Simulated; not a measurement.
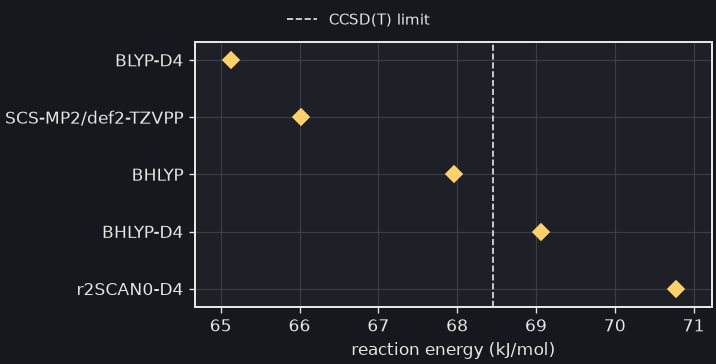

Electronic reaction energy of AlHSClF ([F][Al]([SH])[Cl]) + NH₃ (N) → AlNH₃SF ([NH2][Al]([F])[SH]) + HCl (Cl) (SMILES in brackets) at several levels (functionals in def2-TZVPP unless a basis is named), isolated molecules at PBE0-D4 triple-zeta geometries, minima by their frequencies, no zero-point or thermal terms. The line is frozen-core CCSD(T) at the basis limit (MP2 extrapolated from triple and quadruple zeta, plus CCSD(T) less MP2 in a smaller set). No dispersion term is added to BHLYP. The distance of SCS-MP2/def2-TZVPP to the limit includes basis error.

**What do zero-point energy and temperature add?**

Zero-point change −9.9 kJ/mol; at 298.15 K and 1 bar the CCSD(T) limit plus thermal terms gives an enthalpy of reaction of 59.3 and a free energy of 59.9 kJ/mol (harmonic PBE0-D4 modes, ideal gas).

**Which level comes closest to the line (CCSD(T) limit), and which misses most?**

Closest BHLYP (68.0 kJ/mol), against 68.5 kJ/mol; farthest BLYP-D4 (65.1 kJ/mol).
